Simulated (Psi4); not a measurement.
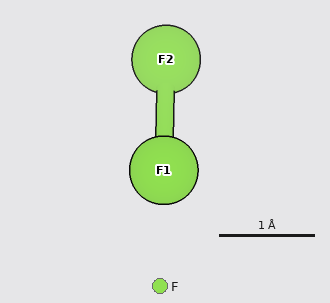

Fig. 1: The structure as given in the input (ball-and-stick view, seen at an oblique angle; atoms are numbered from 1 in the order of the input). Bond lengths as drawn: F–F 1.38 Å.

Run report: F₂, geometry relaxation

F₂, SMILES FF, computed with HF/6-31G*, RHF (Psi4 1.11).

The geometry comes from this level: PBE0-D4/def2-TZVP (4 decimals).

## Output
```
gradient() will perform analytic gradient computation.

   => Loading Basis Set <=

    Name: 6-31G*
    Role: ORBITAL
    Keyword: BASIS

         ---------------------------------------------------------
                                   SCF
                              RHF Reference
                        1 Threads,   1525 MiB Core
         ---------------------------------------------------------

  ==> Geometry <==

    Molecular point group: c1
    Full point group: D_inf_h

    Geometry (in Angstrom), charge = 0, multiplicity = 1:

       Center              X                  Y                   Z               Mass
    ------------   -----------------  -----------------  -----------------  -----------------
         F           -0.571216344854     0.207786181966    -0.288591919389    18.998403162730
         F            0.571216344854    -0.207786181966     0.288591919389    18.998403162730

  Running in c1 symmetry.

  Rotational constants: A = ************  B =      0.97992  C =      0.97992 [cm^-1]
  Rotational constants: A = ************  B =  29377.38117  C =  29377.38117 [MHz]
  Nuclear repulsion =   31.851335235334044

  Charge       = 0
  Multiplicity = 1
  Electrons    = 18
  Nalpha       = 9
  Nbeta        = 9

  ==> Algorithm <==

  SCF Algorithm Type is DF.
  DIIS enabled.
  MOM disabled.
  Fractional occupation disabled.
  Guess Type is SAD.
  Energy threshold   = 1.00e-08
  Density threshold  = 1.00e-08
  Integral threshold = 1.00e-12

  ==> Primary Basis <==

  Basis Set: 6-31G*
    Blend: 6-31G*
    Number of shells: 12
    Number of basis functions: 30
    Number of Cartesian functions: 30
    Spherical Harmonics?: false
    Max angular momentum: 2

   => Loading Basis Set <=

    Name: (6-31G* AUX)
    Role: JKFIT
    Keyword: DF_BASIS_SCF

  ==> Integral Setup <==

  DFHelper Memory: AOs need 0.001 GiB; user supplied 1.118 GiB.
  SCF_SUBTYPE=INCORE selected. In-core MEM_DF algorithm will be used.
  Using in-core AOs.

  ==> MemDFJK: Density-Fitted J/K Matrices <==

    J tasked:                   Yes
    K tasked:                   Yes
    wK tasked:                   No
    Memory [MiB]:              1144
    Algorithm:                 Core
    Schwarz Cutoff:           1E-12
    Mask sparsity (%):       0.0000
    Fitting Condition:        1E-10

   => Auxiliary Basis Set <=

  Basis Set: (6-31G* AUX)
    Blend: CC-PVDZ-JKFIT
    Number of shells: 48
    Number of basis functions: 162
    Number of Cartesian functions: 162
    Spherical Harmonics?: false
    Max angular momentum: 3

  Minimum eigenvalue in the overlap matrix is 6.0955447334E-03.
  Reciprocal condition number of the overlap matrix is 1.4198362195E-03.
    Using symmetric orthogonalization.

  ==> Pre-Iterations <==

  SCF Guess: Superposition of Atomic Densities via on-the-fly atomic UHF (no occupation information).

   -------------------------
    Irrep   Nso     Nmo
   -------------------------
     A         30      30
   -------------------------
    Total      30      30
   -------------------------

  ==> Iterations <==

                           Total Energy        Delta E     RMS |[F,P]|

   @DF-RHF iter SAD:  -198.15660275093560   -1.98157e+02   0.00000e+00
   @DF-RHF iter   1:  -198.65311247644166   -4.96510e-01   8.40033e-03 ADIIS/DIIS
   @DF-RHF iter   2:  -198.67602131671089   -2.29088e-02   2.18741e-03 ADIIS/DIIS
   @DF-RHF iter   3:  -198.67739152433381   -1.37021e-03   4.94512e-04 ADIIS/DIIS
   @DF-RHF iter   4:  -198.67750358063091   -1.12056e-04   1.24220e-04 ADIIS/DIIS
   @DF-RHF iter   5:  -198.67751109205051   -7.51142e-06   1.56490e-05 DIIS
   @DF-RHF iter   6:  -198.67751120557310   -1.13523e-07   6.49333e-07 DIIS
   @DF-RHF iter   7:  -198.67751120574178   -1.68683e-10   8.25520e-08 DIIS
   @DF-RHF iter   8:  -198.67751120574459   -2.81375e-12   4.53643e-09 DIIS
  Energy and wave function converged.

  ==> Post-Iterations <==

    Orbital Energies [Eh]
    ---------------------

    Doubly Occupied:

       1A    -26.425114     2A    -26.424803     3A     -1.794381
       4A     -1.470042     5A     -0.816057     6A     -0.816057
       7A     -0.765963     8A     -0.642267     9A     -0.642267

    Virtual:

      10A      0.167024    11A      1.047444    12A      1.216289
      13A      1.368721    14A      1.368721    15A      1.533281
      16A      1.540164    17A      1.540164    18A      1.812816
      19A      1.812816    20A      1.924309    21A      1.947369
      22A      1.947369    23A      2.241641    24A      2.241641
      25A      2.550271    26A      2.843641    27A      2.843641
      28A      3.695705    29A      3.783357    30A      4.368309

    Final Occupation by Irrep:
              A
    DOCC [     9 ]
    NA   [     9 ]
    NB   [     9 ]

  @DF-RHF Final Energy:  -198.67751120574459

   => Energetics <=

    Nuclear Repulsion Energy =             31.8513352353340444
    One-Electron Energy =                -341.4637912302067662
    Two-Electron Energy =                 110.9349447891281386
    Total Energy =                       -198.6775112057445938

Computation Completed

Properties will be evaluated at   0.000000,   0.000000,   0.000000 [a0]

Properties computed using the SCF density matrix

 Multipole Moments:

 ------------------------------------------------------------------------------------
     Multipole            Electronic (a.u.)      Nuclear  (a.u.)        Total (a.u.)
 ------------------------------------------------------------------------------------

 L = 1.  Multiply by 2.5417464519 to convert [e a0] to [Debye]
 Dipole X            :         -0.0000000            0.0000000           -0.0000000
 Dipole Y            :          0.0000000            0.0000000            0.0000000
 Dipole Z            :         -0.0000000            0.0000000           -0.0000000
 Magnitude           :                                                    0.0000000

 ------------------------------------------------------------------------------------

	total time  =          0 seconds =       0.00 minutes

         ------------------------------------------------------------
                                   SCF GRAD
         ------------------------------------------------------------

  ==> Geometry <==

    Molecular point group: c1
    Full point group: D_inf_h

    Geometry (in Angstrom), charge = 0, multiplicity = 1:

       Center              X                  Y                   Z               Mass
    ------------   -----------------  -----------------  -----------------  -----------------
         F           -0.571216344854     0.207786181966    -0.288591919389    18.998403162730
         F            0.571216344854    -0.207786181966     0.288591919389    18.998403162730

  Nuclear repulsion =   31.851335235334044

  ==> Basis Set <==

  Basis Set: 6-31G*
    Blend: 6-31G*
    Number of shells: 12
    Number of basis functions: 30
    Number of Cartesian functions: 30
    Spherical Harmonics?: false
    Max angular momentum: 2

  ==> DFJKGrad: Density-Fitted SCF Gradients <==

    Gradient:                    1
    J tasked:                  Yes
    K tasked:                  Yes
    wK tasked:                  No
    Integrals threads:           1
    Memory [MiB]:             1144
    Schwarz Cutoff:          1E-12
    Fitting Condition:       1E-10

   => Auxiliary Basis Set <=

  Basis Set: (6-31G* AUX)
    Blend: CC-PVDZ-JKFIT
    Number of shells: 48
    Number of basis functions: 162
    Number of Cartesian functions: 162
    Spherical Harmonics?: false
    Max angular momentum: 3

  -Total Gradient:
     Atom            X                  Y                   Z
    ------   -----------------  -----------------  -----------------
       1       -0.000433322821     0.000157625903    -0.000218924846
       2        0.000433322821    -0.000157625903     0.000218924846

	total time  =          0 seconds =       0.00 minutes
```

## Standard output
```
Step[ FC]     Time          Energy          fmax
BFGSLineSearch:    0[  0] 00:24:51    -5406.266939       1.5035
BFGSLineSearch:    1[  2] 00:24:52    -5406.290452       0.0262
converged: True
F     -0.571216     0.207786    -0.288592
F      0.571216    -0.207786     0.288592
```

## Trajectory as extended XYZ (Å, eV, eV/Å), 3 frames, from step=0 to step=2
```
2
Properties=species:S:1:pos:R:3:forces:R:3 step=0 energy=-5406.26698
F    -0.5839    0.2124   -0.2950    1.2764  -0.4643   0.6449
F     0.5839   -0.2124    0.2950   -1.2764   0.4643  -0.6449
2
Properties=species:S:1:pos:R:3:forces:R:3 step=1 energy=-5402.69377
F    -0.4563    0.1660   -0.2305  -30.2133  10.9904 -15.2645
F     0.4563   -0.1660    0.2305   30.2133 -10.9904  15.2645
2
Properties=species:S:1:pos:R:3:forces:R:3 step=2 energy=-5406.29050
F    -0.5712    0.2078   -0.2886    0.0223  -0.0081   0.0113
F     0.5712   -0.2078    0.2886   -0.0223   0.0081  -0.0113
```

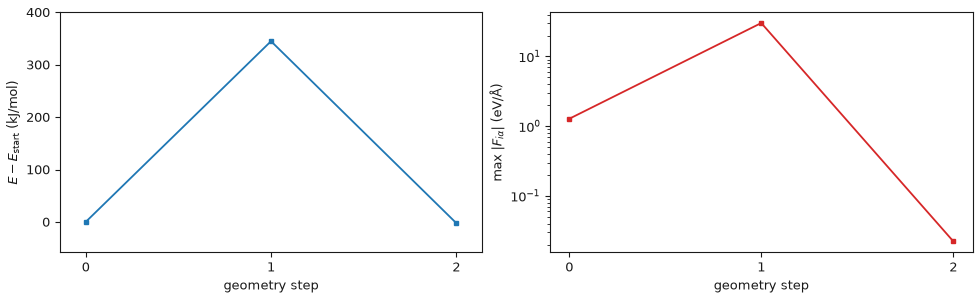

Fig. 2: Progress of the relaxation, step by step (steps are counted from 0). After 2 geometry steps the energy has fallen by 2.27 kJ/mol. The largest force component goes from 1.3 to 0.022 eV/Å. The largest moves after the best rigid fit, 0.015 Å, are those of F1 and F2. Among the contacts that change: F1–F2 1.376 → 1.346 Å. (Atoms are counted from 1 in the order of the input.)

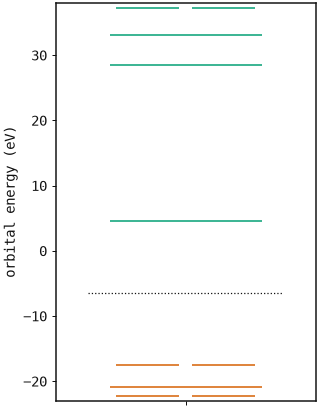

Fig. 3: Orbital energies near the frontier; the dotted line parts filled from empty levels, and levels within 0.02 eV of each other stand side by side. Highest filled −17.48 eV, lowest empty 4.54 eV, 22.02 eV apart.

The run was set up as follows.

## Input (run.py)
```python
import numpy as np
from ase.calculators.psi4 import Psi4
from ase.io import read
from ase.optimize import BFGSLineSearch

atoms = read('f2.sdf')
calc = Psi4(atoms=atoms, method='scf', basis='6-31G*', memory='1600MB', num_threads=1, charge=0, multiplicity=1, label='calc')
atoms.calc = calc

opt = BFGSLineSearch(atoms)
done = opt.run(fmax=0.05, steps=40)
print('converged:', done)
for s, p in zip(atoms.symbols, atoms.positions):
    print(f'{s:2s} {p[0]:12.6f} {p[1]:12.6f} {p[2]:12.6f}')
```

## File f2.sdf
```

     RDKit          3D

  2  1  0  0  0  0  0  0  0  0999 V2000
   -0.5839    0.2124   -0.2950 F   0  0  0  0  0  0  0  0  0  0  0  0
    0.5839   -0.2124    0.2950 F   0  0  0  0  0  0  0  0  0  0  0  0
  2  1  1  0
M  END
$$$$
```

Command:
```bash
python run.py
```

## Summary

| quantity | value |
| --- | --- |
| outcome | converged |
| total energy | −198.677511 hartree |
| basis functions | 30 |
| HOMO | −17.48 eV |
| LUMO | 4.54 eV |
| dipole moment | 0.00 D |
| hardware | 1 thread of AMD EPYC (Zen 3), 192 GiB of memory available, shared host |
| wall time | 4.8 s |
| peak memory | 0.2 GiB |
